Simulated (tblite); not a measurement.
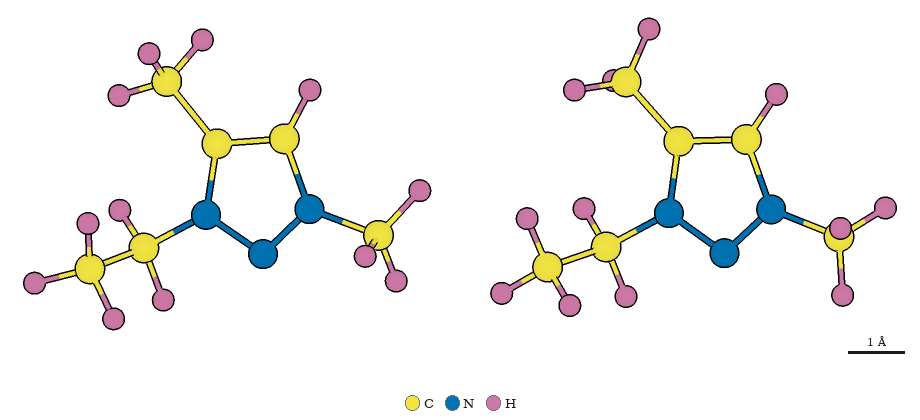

Two geometries of C$_{6}$H$_{12}$N$_{3}$ (charge +1), drawn at one scale. One is the start of a relaxation, the other its converged end. Style: ball-and-stick. Shown at a tilt.

The calculation used GFN2-xTB geometry optimisation, gas phase in tblite. 

**Which geometry has the lower energy?**

The right one is the relaxed one. After 155 geometry steps the energy has fallen by 44.9 kJ/mol. An H atom moves most after the best rigid fit: 0.99 Å. Largest moves by element: H 0.99 Å, C 0.12 Å, N 0.07 Å. Near-neighbour distances that change, for instance: C–H 1.130 → 1.086 Å, C–N 1.461 → 1.433 Å, N–N 1.323 → 1.302 Å, C–H 1.110 → 1.089 Å. Bond angles that change, for instance: C–C–N 104.1° → 110.8°, C–C–H 104.6° → 110.0°, C–C–C 125.8° → 131.0°. Groups turn about C–C by about 50°, C–N by about 35°.
